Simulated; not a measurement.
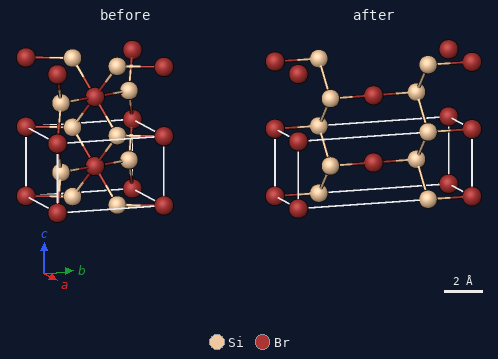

The structure of crystalline Si$_{2}$Br (built on the marcasite_58 type) (coarse preliminary run) before (left) and after (right) a relaxation, at one scale.

A ball-and-stick model of the cell of the calculation, repeated 1 × 1 × 2 with one cell outlined, seen slightly off an axis.

Case: marcasite type (Pnnm, No. 58).

Method: DFT PBE, scalar-relativistic, plane waves, PAW. (plane-wave cutoff 420 eV; k-point mesh 4 × 4 × 6; occupations gaussian; smearing width 0.1 eV; no spin polarisation; cell and atoms relaxed; force threshold 0.04 eV/Å; at most 70 steps)

Describe what moved and what it gained.

The run was cut off at its time limit before the relaxation converged, so the last structure is only a point on the way. The largest moves relative to the cell, 1.41 Å, are those of Si atoms. Br stays in place. The drawn cell changes as follows: a 4.887 → 3.625 Å (−25.8 %), b 5.964 → 9.732 Å (+63.2 %), c 3.723 → 3.615 Å (−2.9 %); the volume changes by +17.5 %. Near-neighbour distances that change, for instance: Si–Si 2.435 → 4.862 Å, Br–Si 2.476 → 3.496 Å, Si–Si 3.434 → 2.560 Å, Br–Si 2.462 → 2.437 Å. New bonds form: Si–Si (3.43 → 2.56 Å). The space group stays Pnnm (No. 58). Over 20 geometry steps the energy falls by 6.288 eV per cell of the calculation. Largest force component: 1.3 eV/Å at the start, 0.085 eV/Å at the end. Pressure: 19.58 GPa at the start and 0.07 GPa at the end. The run took 100 s on 1 thread of Intel(R) Xeon(R) Platinum 8488C (Sapphire Rapids), on a shared host, peak memory 0.42 GiB.
